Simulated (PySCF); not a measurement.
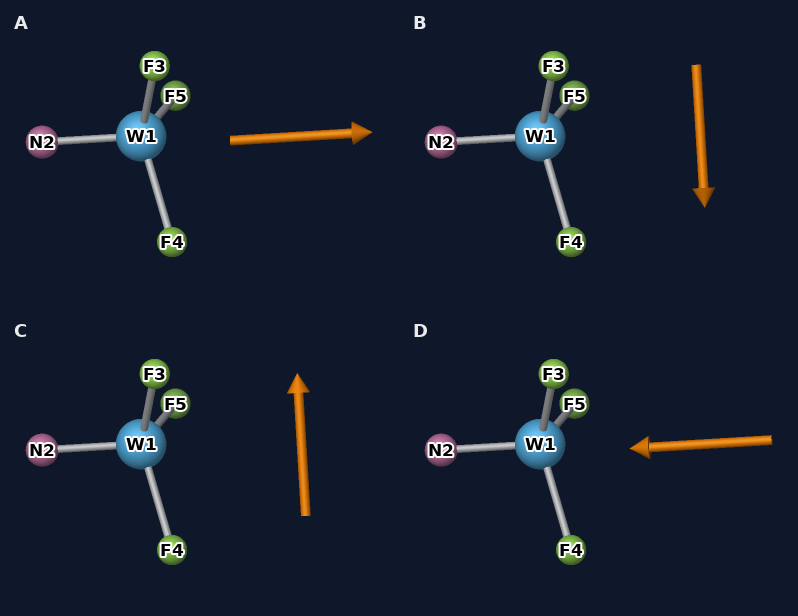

The same molecule four times, each with an arrow. Charge 0, singlet. The computed structure is the end point of a PBE0/def2-SVP with core potentials optimisation. Properties computed with RKS-based PBE0, W def2-SVP with ECP60, N def2-SVP, F def2-SVP; scalar-relativistic core potentials; density fitting (PySCF 2.14.0).

### Which arrow points along the dipole moment, from the negative to the positive end?

A. The dipole moment is 2.17 D; it points from the side of N2 to the side of F3, F4, F5 (the outermost atoms at the two ends).

The search tried a few shapes and spins; others may lie lower.

Time and hardware: the PySCF run behind this (5 atoms in its input) took 21 s on 4 threads (processor not recorded).
